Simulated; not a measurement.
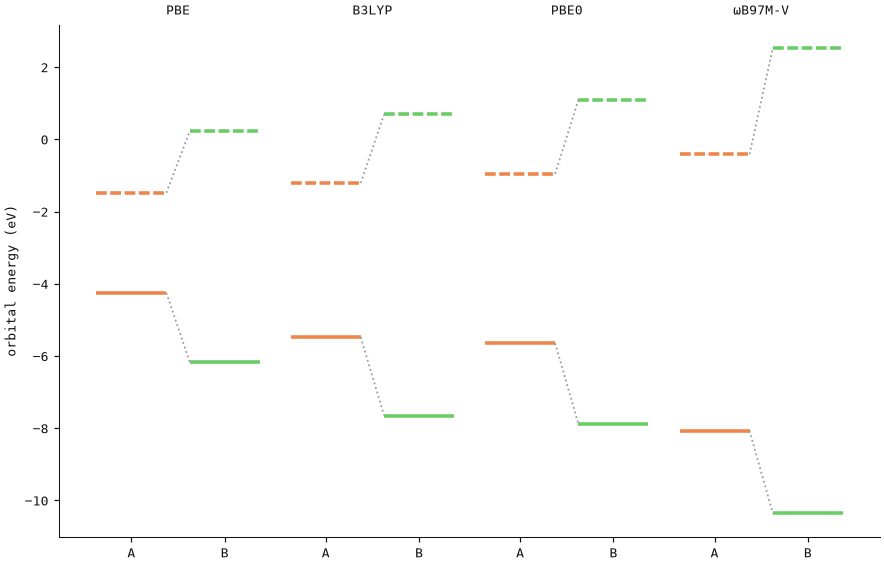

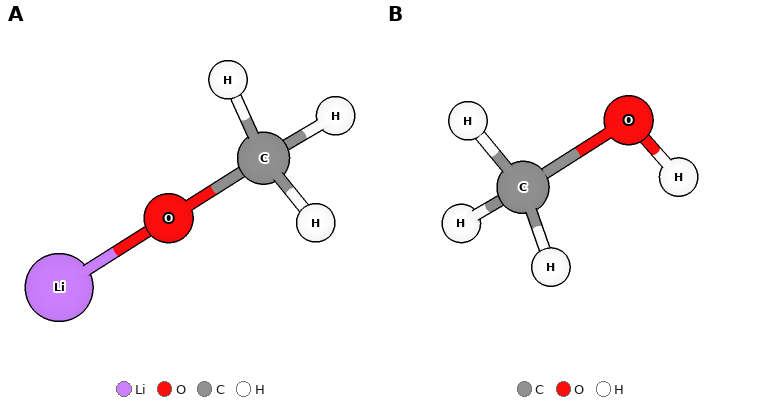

One change: A, CH₃LiO (SMILES [Li][O]C), becomes B, CH₄O (SMILES CO). Li on O is replaced by H. HOMO (solid) and LUMO (dashed) computed in def2-TZVPP at PBE0-D4/def2-TZVP geometries, both minima by their frequencies, gas phase. Empty levels above zero depend strongly on the basis.

### What does the change do to HOMO and LUMO?

PBE: the HOMO falls by 1.92 eV, the LUMO rises by 1.70 eV, and the separation goes from 2.77 to 6.39 eV. B3LYP: the HOMO falls by 2.17 eV, the LUMO rises by 1.90 eV, and the separation goes from 4.27 to 8.34 eV. PBE0: the HOMO falls by 2.24 eV, the LUMO rises by 2.05 eV, and the separation goes from 4.70 to 8.99 eV. ωB97M-V: the HOMO falls by 2.29 eV, the LUMO rises by 2.94 eV, and the separation goes from 7.66 to 12.89 eV.

### Do the functionals agree on the effect?

They agree on the direction for both levels; the HOMO shift lies between −2.29 and −1.92 eV and the LUMO shift between 1.70 and 2.94 eV, while the separations themselves differ by up to 6.5 eV between functionals.
